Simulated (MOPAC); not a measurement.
# C2H6ClO2Y (SMILES C[O][Y]([Cl])[O]C): PM6-DH+, part 2 of 2

MOPAC 23.2.5. Earlier steps stand in the parts before.

## (3) The doublet cation: a structure relaxation at PM6-DH+

The input, input.mop:

```
PM6-DH+ CYCLES=300 DOUBLET CHARGE=1 GNORM=0.05 DISP AUX(PRECISION=6) T=10M THREADS=1
C2H6ClO2Y optimise

C     -2.517332 +1     1.720601 +1     0.419662 +1
O     -1.457970 +1     0.844481 +1     0.656632 +1
Y      0.049953 +1    -0.404182 +1     1.010424 +1
Cl     0.161324 +1    -1.318206 +1     3.374674 +1
O      1.483724 +1    -1.039383 +1    -0.213899 +1
C      2.493465 +1    -1.489509 +1    -1.064635 +1
H     -2.606831 +1     2.410842 +1     1.273822 +1
H     -3.445116 +1     1.137000 +1     0.310845 +1
H     -2.314002 +1     2.284527 +1    -0.504200 +1
H      2.462478 +1    -0.903535 +1    -1.996603 +1
H      3.466266 +1    -1.356268 +1    -0.564810 +1
H      2.327200 +1    -2.556490 +1    -1.282009 +1
```

Started as:

```sh
$ mopac input.mop
```

input.out:

```text
MOPAC v23.2.5
PM6-DH+ CALCULATION RESULTS

 *  PM6-DH+    - CORRECT DISPERSION AND HYDROGEN BOND TERMS USING PM6-DH+
 *  DOUBLET    - SPIN STATE DEFINED AS A DOUBLET
 *
 *
 *
 *                 CHARGE ON SYSTEM = +1
 *
 *
 *
 *  THREADS=1  - MULTI-THREADING NOT USED
 *  CYCLES=    - DO A MAXIMUM OF 300 STEPS
 *  GNORM      - EXIT WHEN GRADIENT NORM DROPS BELOW 0.050
 *  AUX        - OUTPUT AUXILIARY INFORMATION
 *  DISP       - PRINT DISPERSION AND HYDROGEN BOND ENERGIES
PM6-DH+ CYCLES=300 DOUBLET CHARGE=1 GNORM=0.05 DISP AUX(PRECISION=6) T=10M THREADS=1
 C2H6ClO2Y optimise

   ATOM   CHEMICAL          X               Y               Z
  NUMBER   SYMBOL      (ANGSTROMS)     (ANGSTROMS)     (ANGSTROMS)

     1       C         -2.51733200  *   1.72060100  *   0.41966200  *
     2       O         -1.45797000  *   0.84448100  *   0.65663200  *
     3       Y          0.04995300  *  -0.40418200  *   1.01042400  *
     4      Cl          0.16132400  *  -1.31820600  *   3.37467400  *
     5       O          1.48372400  *  -1.03938300  *  -0.21389900  *
     6       C          2.49346500  *  -1.48950900  *  -1.06463500  *
     7       H         -2.60683100  *   2.41084200  *   1.27382200  *
     8       H         -3.44511600  *   1.13700000  *   0.31084500  *
     9       H         -2.31400200  *   2.28452700  *  -0.50420000  *
    10       H          2.46247800  *  -0.90353500  *  -1.99660300  *
    11       H          3.46626600  *  -1.35626800  *  -0.56481000  *
    12       H          2.32720000  *  -2.55649000  *  -1.28200900  *

          CARTESIAN COORDINATES

    NO.       ATOM           X           Y           Z

     1         C         -2.5173      1.7206      0.4197
     2         O         -1.4580      0.8445      0.6566
     3         Y          0.0500     -0.4042      1.0104
     4        Cl          0.1613     -1.3182      3.3747
     5         O          1.4837     -1.0394     -0.2139
     6         C          2.4935     -1.4895     -1.0646
     7         H         -2.6068      2.4108      1.2738
     8         H         -3.4451      1.1370      0.3108
     9         H         -2.3140      2.2845     -0.5042
    10         H          2.4625     -0.9035     -1.9966
    11         H          3.4663     -1.3563     -0.5648
    12         H          2.3272     -2.5565     -1.2820

 "Third-Generation Hydrogen-Bonding Corrections for Semiempirical QM Methods and Force Fields"

           Empirical Formula: C2 H6 O2 Y Cl  =    12 atoms

      MOLECULAR POINT GROUP   :   Cs

 DOUBLET STATE CALCULATION

          UHF CALCULATION, NO. OF ALPHA ELECTRONS =   18
                           NO. OF BETA  ELECTRONS =   17

          Geometry optimization using EF

          *********************************************
          *                                           *
          *                 WARNING                   *
          *                                           *
          *********************************************

          Dispersion parameters missing for Yttrium

          *********************************************
          *                                           *
          *              END OF WARNING               *
          *                                           *
          *********************************************

          DIAGONAL MATRIX USED AS START HESSIAN

 CYCLE:     1 TIME:   0.367 TIME LEFT:  9.99M  GRAD.:    70.485 HEAT: -18.45897
 CYCLE:     2 TIME:   0.016 TIME LEFT:  9.99M  GRAD.:    99.563 HEAT: -22.56864
 CYCLE:     3 TIME:   0.016 TIME LEFT:  9.99M  GRAD.:    52.473 HEAT: -25.07518
 CYCLE:     4 TIME:   0.016 TIME LEFT:  9.99M  GRAD.:    35.516 HEAT: -25.60240
 CYCLE:     5 TIME:   0.008 TIME LEFT:  9.99M  GRAD.:    29.325 HEAT: -25.90467
 CYCLE:     6 TIME:   0.008 TIME LEFT:  9.99M  GRAD.:    34.382 HEAT: -25.95657
 CYCLE:     7 TIME:   0.008 TIME LEFT:  9.99M  GRAD.:    30.954 HEAT: -26.04308
 CYCLE:     8 TIME:   0.008 TIME LEFT:  9.99M  GRAD.:    29.183 HEAT: -26.23386
 CYCLE:     9 TIME:   0.008 TIME LEFT:  9.99M  GRAD.:    14.117 HEAT: -26.50998
 CYCLE:    10 TIME:   0.008 TIME LEFT:  9.99M  GRAD.:    13.563 HEAT: -26.59524
 CYCLE:    11 TIME:   0.008 TIME LEFT:  9.99M  GRAD.:     8.820 HEAT: -26.74784
 CYCLE:    12 TIME:   0.008 TIME LEFT:  9.99M  GRAD.:    10.211 HEAT: -26.90181
 CYCLE:    13 TIME:   0.008 TIME LEFT:  9.99M  GRAD.:     8.110 HEAT: -27.01400
 CYCLE:    14 TIME:   0.008 TIME LEFT:  9.99M  GRAD.:     5.751 HEAT: -27.09494
 CYCLE:    15 TIME:   0.000 TIME LEFT:  9.99M  GRAD.:     8.033 HEAT: -27.22909
 CYCLE:    16 TIME:   0.016 TIME LEFT:  9.99M  GRAD.:    12.853 HEAT: -27.42983
 CYCLE:    17 TIME:   0.008 TIME LEFT:  9.99M  GRAD.:    16.098 HEAT: -27.82215
 CYCLE:    18 TIME:   0.008 TIME LEFT:  9.99M  GRAD.:    15.860 HEAT: -28.80531
 CYCLE:    19 TIME:   0.008 TIME LEFT:  9.99M  GRAD.:    10.852 HEAT: -29.60778
 CYCLE:    20 TIME:   0.008 TIME LEFT:  9.99M  GRAD.:    14.521 HEAT: -30.13542
 CYCLE:    21 TIME:   0.008 TIME LEFT:  9.99M  GRAD.:    11.305 HEAT: -30.18952
 CYCLE:    22 TIME:   0.008 TIME LEFT:  9.99M  GRAD.:     5.861 HEAT: -30.33423
 CYCLE:    23 TIME:   0.008 TIME LEFT:  9.99M  GRAD.:     5.827 HEAT: -30.38021
 CYCLE:    24 TIME:   0.008 TIME LEFT:  9.99M  GRAD.:     3.482 HEAT: -30.43953
 CYCLE:    25 TIME:   0.008 TIME LEFT:  9.99M  GRAD.:     4.135 HEAT: -30.47990
 CYCLE:    26 TIME:   0.008 TIME LEFT:  9.99M  GRAD.:     2.709 HEAT: -30.49806
 CYCLE:    27 TIME:   0.008 TIME LEFT:  9.99M  GRAD.:     2.245 HEAT: -30.51020
 CYCLE:    28 TIME:   0.008 TIME LEFT:  9.99M  GRAD.:     1.293 HEAT: -30.51871
 CYCLE:    29 TIME:   0.008 TIME LEFT:  9.99M  GRAD.:     0.972 HEAT: -30.52277
 CYCLE:    30 TIME:   0.016 TIME LEFT:  9.99M  GRAD.:     0.638 HEAT: -30.52419
 CYCLE:    31 TIME:   0.008 TIME LEFT:  9.99M  GRAD.:     0.640 HEAT: -30.52480
 CYCLE:    32 TIME:   0.000 TIME LEFT:  9.99M  GRAD.:     0.592 HEAT: -30.52533
 CYCLE:    33 TIME:   0.016 TIME LEFT:  9.99M  GRAD.:     0.665 HEAT: -30.52612
 CYCLE:    34 TIME:   0.008 TIME LEFT:  9.99M  GRAD.:     0.745 HEAT: -30.52713
 CYCLE:    35 TIME:   0.008 TIME LEFT:  9.99M  GRAD.:     0.674 HEAT: -30.52835
 CYCLE:    36 TIME:   0.008 TIME LEFT:  9.99M  GRAD.:     0.544 HEAT: -30.52926
 CYCLE:    37 TIME:   0.008 TIME LEFT:  9.99M  GRAD.:     0.523 HEAT: -30.52991
 CYCLE:    38 TIME:   0.008 TIME LEFT:  9.99M  GRAD.:     0.530 HEAT: -30.53034
 CYCLE:    39 TIME:   0.008 TIME LEFT:  9.99M  GRAD.:     0.526 HEAT: -30.53092
 CYCLE:    40 TIME:   0.008 TIME LEFT:  9.99M  GRAD.:     0.592 HEAT: -30.53163
 CYCLE:    41 TIME:   0.008 TIME LEFT:  9.99M  GRAD.:     0.658 HEAT: -30.53245
 CYCLE:    42 TIME:   0.008 TIME LEFT:  9.99M  GRAD.:     0.690 HEAT: -30.53320
 CYCLE:    43 TIME:   0.008 TIME LEFT:  9.99M  GRAD.:     0.763 HEAT: -30.53423
 CYCLE:    44 TIME:   0.008 TIME LEFT:  9.99M  GRAD.:     0.698 HEAT: -30.53480
 CYCLE:    45 TIME:   0.008 TIME LEFT:  9.99M  GRAD.:     1.154 HEAT: -30.53577
 CYCLE:    46 TIME:   0.008 TIME LEFT:  9.99M  GRAD.:     0.776 HEAT: -30.53684
 CYCLE:    47 TIME:   0.008 TIME LEFT:  9.99M  GRAD.:     0.306 HEAT: -30.53823
 CYCLE:    48 TIME:   0.008 TIME LEFT:  9.99M  GRAD.:     0.259 HEAT: -30.53875
 CYCLE:    49 TIME:   0.008 TIME LEFT:  9.99M  GRAD.:     0.160 HEAT: -30.53895
 CYCLE:    50 TIME:   0.008 TIME LEFT:  9.99M  GRAD.:     0.123 HEAT: -30.53900
 CYCLE:    51 TIME:   0.008 TIME LEFT:  9.99M  GRAD.:     0.281 HEAT: -30.53880
 CYCLE:    52 TIME:   0.016 TIME LEFT:  9.99M  GRAD.:     0.071 HEAT: -30.53907
 CYCLE:    53 TIME:   0.008 TIME LEFT:  9.99M  GRAD.:     0.067 HEAT: -30.53905
 CYCLE:    54 TIME:   0.008 TIME LEFT:  9.99M  GRAD.:     0.066 HEAT: -30.53906
 CYCLE:    55 TIME:   0.008 TIME LEFT:  9.99M  GRAD.:     0.110 HEAT: -30.53907
 CYCLE:    56 TIME:   0.000 TIME LEFT:  9.99M  GRAD.:     0.074 HEAT: -30.53909
 CYCLE:    57 TIME:   0.008 TIME LEFT:  9.99M  GRAD.:     0.073 HEAT: -30.53912
 CYCLE:    58 TIME:   0.016 TIME LEFT:  9.99M  GRAD.:     0.047 HEAT: -30.53913

     GRADIENT =  0.04721 IS LESS THAN CUTOFF =  0.05000

 -------------------------------------------------------------------------------
 PM6-DH+ CYCLES=300 DOUBLET CHARGE=1 GNORM=0.05 DISP AUX(PRECISION=6) T=10M THREADS=1
 C2H6ClO2Y optimise

     GEOMETRY OPTIMISED USING EIGENVECTOR FOLLOWING (EF).
     SCF FIELD WAS ACHIEVED

                              PM6-DH+ CALCULATION

          FINAL HEAT OF FORMATION =        -30.53913 KCAL/MOL =    -127.77572 KJ/MOL

          TOTAL ENERGY            =     -27613.86796 KCAL/MOL = ELECTRONIC ENERGY + CORE-CORE REPULSION
          ENERGY OF ATOMS         =      27583.89498 KCAL/MOL
                              SUM =        -29.97298 KCAL/MOL
          DISPERSION ENERGY       =         -0.56615 KCAL/MOL
                              SUM =        -30.53913 KCAL/MOL = FINAL HEAT OF FORMATION

          TOTAL ENERGY            =      -1197.45065 EV
          ELECTRONIC ENERGY       =      -3586.24048 EV
          CORE-CORE REPULSION     =       2388.78983 EV
          COSMO AREA              =        194.84 SQUARE ANGSTROMS
          COSMO VOLUME            =        221.06 CUBIC ANGSTROMS

          GRADIENT NORM           =          0.04721          =       0.01363 PER ATOM
          IONIZATION POTENTIAL    =         14.227762 EV
          ALPHA SOMO LUMO (EV)    =        -14.312 -4.681
          BETA  SOMO LUMO (EV)    =        -14.228 -8.005
          NO. OF ALPHA ELECTRONS  =         18
          NO. OF BETA  ELECTRONS  =         17
          MOLECULAR WEIGHT        =        186.4271         POINT GROUP:  C1

          MOLECULAR DIMENSIONS (Angstroms)

            Atom       Atom       Distance
            H    11    H     8     7.72833
           Cl     4    H    10     4.47473
            H     9    H    12     3.24699

          SCF CALCULATIONS        =         61

          WALL-CLOCK TIME         =      0.867 SECONDS
          COMPUTATION TIME        =      0.859 SECONDS

   ATOM   CHEMICAL          X               Y               Z
  NUMBER   SYMBOL      (ANGSTROMS)     (ANGSTROMS)     (ANGSTROMS)

     1       C         -2.73445277  *   1.68097348  *   0.98093532  *
     2       O         -1.58173663  *   0.90567189  *   0.74612509  *
     3       Y          0.02194449  *  -0.16923388  *   0.40636428  *
     4      Cl          0.15530001  *  -1.19575640  *   3.09263361  *
     5       O          1.61045025  *  -1.14239285  *  -0.20341249  *
     6       C          2.75058603  *  -1.83854787  *  -0.65115932  *
     7       H         -2.66768158  *   2.11518767  *   1.99099847  *
     8       H         -3.61890476  *   1.02891159  *   0.89936087  *
     9       H         -2.77739213  *   2.48043049  *   0.22295938  *
    10       H          2.95258701  *  -1.54236959  *  -1.69381399  *
    11       H          3.60252826  *  -1.57073843  *  -0.00606910  *
    12       H          2.54776478  *  -2.91987896  *  -0.59359125  *

                             CARTESIAN COORDINATES

   1    C       -2.734452765     1.680973482     0.980935325
   2    O       -1.581736626     0.905671887     0.746125091
   3    Y        0.021944493    -0.169233883     0.406364280
   4   Cl        0.155300007    -1.195756402     3.092633610
   5    O        1.610450245    -1.142392851    -0.203412490
   6    C        2.750586027    -1.838547869    -0.651159322
   7    H       -2.667681579     2.115187665     1.990998474
   8    H       -3.618904763     1.028911587     0.899360874
   9    H       -2.777392133     2.480430489     0.222959379
  10    H        2.952587012    -1.542369587    -1.693813990
  11    H        3.602528260    -1.570738432    -0.006069103
  12    H        2.547764779    -2.919878960    -0.593591246

           Empirical Formula: C2 H6 O2 Y Cl  =    12 atoms

      MOLECULAR POINT GROUP   :   C1

          ALPHA EIGENVALUES
 -32.47334 -31.99209 -31.51335 -27.53064 -27.06323 -19.99597 -19.49836 -19.18623
 -19.16630 -18.87343 -18.81302 -17.47249 -16.76922 -16.16039 -15.00937 -14.96940
 -14.35325 -14.31210  -4.68134  -1.98677  -1.92309  -1.67524  -1.62340  -0.94873
  -0.35346   0.10498   0.19346   1.15913   2.38887   2.39773   2.42119   2.42957
   2.68446   2.81101   3.68351  78.75907  79.00213  79.13808  79.97592  79.97931

           BETA EIGENVALUES
 -32.44982 -31.95530 -27.52581 -27.04716 -26.52547 -19.97975 -19.47977 -19.15889
 -19.13244 -18.84175 -18.80473 -16.12148 -15.45613 -15.00090 -14.98597 -14.33138
 -14.22776  -8.00544  -4.69759  -1.99583  -1.91570  -1.68723  -1.61225  -0.91847
  -0.34535   0.11752   0.18893   1.16181   2.38921   2.39856   2.42167   2.43102
   2.68539   2.81171   3.69227  80.12193  80.16363  80.20884  80.33534  80.33981

              NET ATOMIC CHARGES AND DIPOLE CONTRIBUTIONS

  ATOM NO.   TYPE          CHARGE      No. of ELECS.   s-Pop       p-Pop       d-Pop
    1          C          -0.100707        4.1007     1.08776     3.01295
    2          O          -0.556916        6.5569     1.64580     4.91112
    3          Y           1.301452        1.6985     0.02217     0.72517     0.95121
    4         Cl           0.171903        6.8281     1.99652     4.83111     0.00047
    5          O          -0.556764        6.5568     1.64581     4.91096
    6          C          -0.100923        4.1009     1.08782     3.01311
    7          H           0.137872        0.8621     0.86213
    8          H           0.140144        0.8599     0.85986
    9          H           0.142840        0.8572     0.85716
   10          H           0.143007        0.8570     0.85699
   11          H           0.138857        0.8611     0.86114
   12          H           0.139235        0.8608     0.86077
 DIPOLE           X         Y         Z       TOTAL
 POINT-CHG.    -0.004     0.037    -0.107     0.114
 HYBRID        -0.008     0.080    -0.198     0.214
 SUM           -0.012     0.117    -0.306     0.328

          ATOMIC ORBITAL ELECTRON POPULATIONS

     Atom    s        px        py        pz      x^2-y^2     xz        z^2       yz        xy
    1  C   1.08776   0.86452   1.01759   1.13083
    2  O   1.64580   1.48834   1.65030   1.77248
    3  Y   0.02217   0.28122   0.21513   0.22882   0.24845   0.19800   0.14423   0.11646   0.24406
    4 Cl   1.99652   1.32408   1.69435   1.81268   0.00002   0.00017   0.00012   0.00010   0.00005
    5  O   1.64581   1.49537   1.67919   1.73640
    6  C   1.08782   0.86985   1.04062   1.10264
    7  H   0.86213
    8  H   0.85986
    9  H   0.85716
   10  H   0.85699
   11  H   0.86114
   12  H   0.86077

                    (SZ)    =    0.500000
                    (S**2)  =    0.750812

          ATOMIC ORBITAL SPIN POPULATIONS

    Atom   Total    s     px     py     pz   x^2-y^2  xz     z^2    yz     xy
         Atomic
    1  C -0.0006 -0.000 -0.000 -0.000 -0.000
    2  O  0.0096  0.001  0.001  0.002  0.006
    3  Y -0.0211 -0.000 -0.001 -0.002 -0.007 -0.001 -0.002 -0.004 -0.003 -0.001
    4 Cl  1.0018  0.001  0.661  0.273  0.067 -0.000 -0.000 -0.000 -0.000 -0.000
    5  O  0.0095  0.001  0.001  0.001  0.006
    6  C -0.0006 -0.000 -0.000 -0.000  0.000
    7  H  0.0001  0.000
    8  H  0.0000  0.000
    9  H  0.0006  0.001
   10  H  0.0007  0.001
   11  H  0.0000  0.000
   12  H  0.0000  0.000

 *                    *
 * JOB ENDED NORMALLY *
 *                    *

 TOTAL JOB TIME:             0.87 SECONDS

 == MOPAC DONE ==
```

Run time: 0.89 s. Hardware: 1 thread of Arm Neoverse N1, shared host.

Step by step:

| step | energy from the first frame kept (eV) | largest force (eV/Å) |
| --- | --- | --- |
| 0 | 0.0000 | 2.4005 |
| 3 | -0.3098 | 0.8163 |
| 6 | -0.3289 | 0.7584 |
| 9 | -0.3528 | 0.2731 |
| 12 | -0.3710 | 0.1669 |
| 15 | -0.3890 | 0.2791 |
| 18 | -0.4835 | 0.2182 |
| 21 | -0.5150 | 0.1182 |
| 24 | -0.5213 | 0.0760 |
| 27 | -0.5230 | 0.0260 |
| 30 | -0.5232 | 0.0163 |
| 33 | -0.5233 | 0.0191 |
| 36 | -0.5234 | 0.0131 |
| 39 | -0.5235 | 0.0133 |
| 42 | -0.5236 | 0.0205 |
| 45 | -0.5237 | 0.0170 |
| 48 | -0.5238 | 0.0028 |
| 51 | -0.5238 | 0.0014 |
| 54 | -0.5238 | 0.0021 |
| 57 | -0.5238 | 0.0011 |

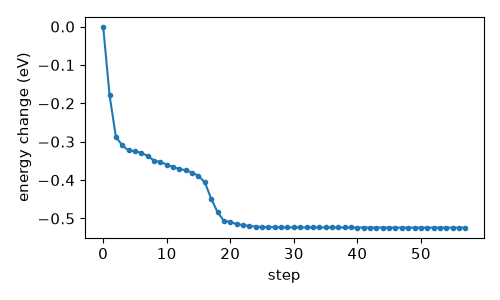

Energy along the run.

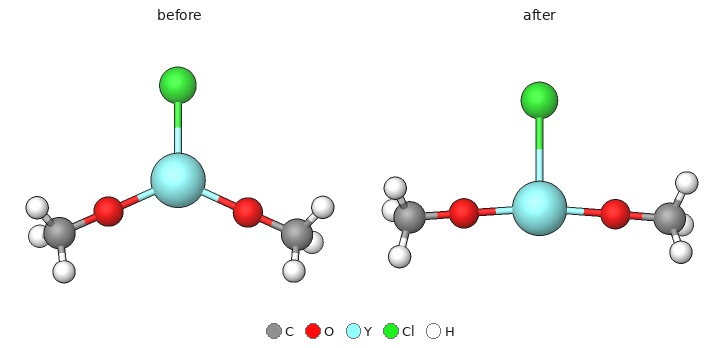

Before and after, at one scale.

After the run. Bond lengths: C1–O2 1.409 Å, O2–Y3 1.960 Å, Y3–Cl4 2.879 Å, Y3–O5 1.960 Å, O5–C6 1.409 Å, C1–H7 1.101 Å, C1–H8 1.102 Å, C1–H9 1.102 Å, C6–H10 1.103 Å, C6–H11 1.102 Å, C6–H12 1.102 Å. Some angles: C1–O2–Y3 179.6°, O2–Y3–Cl4 94.1°, O2–Y3–O5 171.5°, Cl4–Y3–O5 94.3°, Y3–O5–C6 179.6°, O2–C1–H7 108.7°, O2–C1–H8 108.6°, O2–C1–H9 108.4°, O5–C6–H10 108.4°, O5–C6–H11 108.6°.

## (4) What came out

This closing draws on all 2 parts.

At PM6-DH+:

| quantity | value |
| --- | --- |
| run 1, PM6-DH+: total energy at the end | -44.33425 Eh |
| run 1, PM6-DH+: dipole moment | 5.24 D |
| run 1, PM6-DH+: HOMO energy | -9.71 eV |
| run 1, PM6-DH+: LUMO energy | -0.71 eV |
| run 1, PM6-DH+: HOMO–LUMO gap | 9.00 eV |
| run 1, PM6-DH+: dispersion energy | -2.04 kJ/mol |
| run 1, PM6-DH+: heat of formation | -236.8 kcal/mol |
| doublet cation: total energy at the end | -44.00550 Eh |
| doublet cation: HOMO energy (over α and β) | -14.23 eV |
| doublet cation: LUMO energy (over α and β) | -8.01 eV |
| doublet cation: dispersion energy | -2.37 kJ/mol |
| doublet cation: heat of formation | -30.5 kcal/mol |
| doublet cation: ⟨S²⟩ | 0.751 |
| adiabatic ionisation energy (to the doublet cation, no zero-point term) | 8.942 eV |

In words: The adiabatic ionisation energy (to the doublet cation, no zero-point term) is 8.94 eV (863 kJ/mol). The optimisation (run 1, PM6-DH+) took 60 steps and changed the energy by -0.090 eV. The optimisation (doublet cation) took 57 steps and changed the energy by -0.524 eV.
